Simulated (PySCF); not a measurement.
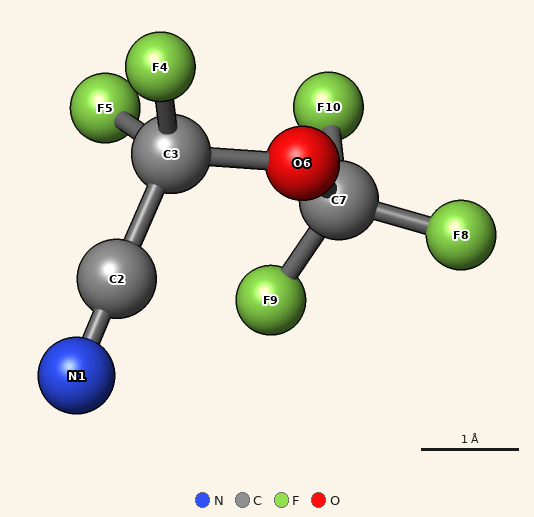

Fig. 1: The input geometry (ball-and-stick view, seen at a tilt; atoms are numbered from 1 in the order of the input). Bond lengths as drawn: C–C 1.48 Å, C–F 1.32 to 1.34 Å, C–N 1.14 Å and C–O 1.35 to 1.40 Å.

**NMR shielding calculation, with input and output: C3F5NO**

System: C3F5NO, SMILES N#CC(F)(F)OC(F)(F)F.
Method: GIAO OPBE/pcSseg-1 NMR shielding, non-relativistic, gas phase (PySCF 2.14.0).

Some settings of this run were made unusual or wrong on purpose. The geometry comes from this level: GFN2-xTB. Figures and captions count atoms from 1; the log counts them from 0 in places.

The input
```
{"job": {"kind": "nmr", "xc": "OPBE", "basis": "pcSseg-1", "pop": false, "scf": {"damp": 0.9, "max_cycle": 64}}, "charge": 0, "multiplicity": 1}
N      2.382962    -0.736605    -1.351908
C      1.716215    -0.220625    -0.587019
C      0.836416     0.456593     0.389847
F      1.380156     1.615354     0.775046
F      0.697822    -0.297707     1.493139
O     -0.406066     0.772886    -0.162309
C     -1.382177    -0.153040    -0.139680
F     -2.312097     0.210237    -1.001365
F     -0.948231    -1.366418    -0.488987
F     -1.956117    -0.276019     1.050708
```

The first line tells a small driver script what to run in PySCF; the rest is the geometry in Å.

Launch command:
```bash
OMP_NUM_THREADS=1 python <driver script> task.json out
```

Log
```
damping 0.90 in the first 6 cycles
final grid: 113848 points
cycle   1  E = -742.7419816471  dE =  1.976e+00  |g| = 1.328e+00  |ddm| = 3.113e+00
cycle   2  E = -742.8801090037  dE = -1.381e-01  |g| = 9.784e-01  |ddm| = 1.812e-01
cycle   3  E = -742.9528785026  dE = -7.277e-02  |g| = 7.238e-01  |ddm| = 1.309e-01
cycle   4  E = -742.9918373046  dE = -3.896e-02  |g| = 5.375e-01  |ddm| = 9.540e-02
cycle   5  E = -743.0129586205  dE = -2.112e-02  |g| = 4.008e-01  |ddm| = 7.011e-02
cycle   6  E = -742.9627577712  dE =  5.020e-02  |g| = 6.882e-01  |ddm| = 5.522e-01
cycle   7  E = -742.7741348056  dE =  1.886e-01  |g| = 1.241e+00  |ddm| = 9.425e-01
cycle   8  E = -743.0125511440  dE = -2.384e-01  |g| = 3.495e-01  |ddm| = 7.184e-01
cycle   9  E = -743.0390164709  dE = -2.647e-02  |g| = 3.411e-02  |ddm| = 2.189e-01
cycle  10  E = -743.0392149140  dE = -1.984e-04  |g| = 1.431e-02  |ddm| = 3.189e-02
cycle  11  E = -743.0392474460  dE = -3.253e-05  |g| = 5.084e-03  |ddm| = 1.119e-02
cycle  12  E = -743.0392515699  dE = -4.124e-06  |g| = 8.751e-04  |ddm| = 3.226e-03
cycle  13  E = -743.0392517040  dE = -1.342e-07  |g| = 3.505e-04  |ddm| = 7.844e-04
cycle  14  E = -743.0392517213  dE = -1.728e-08  |g| = 1.088e-04  |ddm| = 2.229e-04
cycle  15  E = -743.0392517232  dE = -1.934e-09  |g| = 3.046e-05  |ddm| = 8.255e-05
cycle  16  E = -743.0392517234  dE = -1.339e-10  |g| = 1.445e-05  |ddm| = 2.818e-05
converged SCF energy = -743.0392517234

GIAO shielding tensors (ppm)
atom      isotropic    diamagn.    paramagn.     s11        s22        s33       span
  0 N      -28.782     336.517    -365.299   -188.289   -178.368    280.312    468.602
  1 C       79.785     261.954    -182.169    -27.674    -23.667    290.696    318.370
  2 C       74.482     237.970    -163.489     55.765     80.471     87.210     31.445
  3 F      235.023     467.629    -232.607    159.040    227.983    318.045    159.005
  4 F      233.375     472.589    -239.214    161.686    222.201    316.238    154.553
  5 O      144.075     399.078    -255.003    106.591    136.259    189.374     82.784
  6 C       61.220     238.767    -177.547     55.219     60.073     68.368     13.150
  7 F      236.886     468.069    -231.183    182.827    193.050    334.780    151.953
  8 F      237.192     473.698    -236.506    174.099    200.193    337.286    163.187
  9 F      225.975     470.149    -244.174    168.357    182.190    327.379    159.022
```

Outcome

- outcome: converged
- total energy: −743.039252 hartree
- HOMO: −9.42 eV
- LUMO: −1.97 eV
- dipole moment: 1.32 D
- isotropic shielding, N: −28.8 ppm
- isotropic shielding, C: 61.2 to 79.8 ppm
- isotropic shielding, F: 226.0 to 237.2 ppm
- isotropic shielding, O: 144.1 ppm
- hardware: 1 CPU thread, shared host
- wall time: 44 s
- peak memory: 0.65 GiB

Diagnosis

Some settings of this run were drawn to be unusual or wrong. It converged; results that depend on the unusual settings are not reference values.

Hardware: one thread of Arm Neoverse N1. The machine was shared with other jobs.
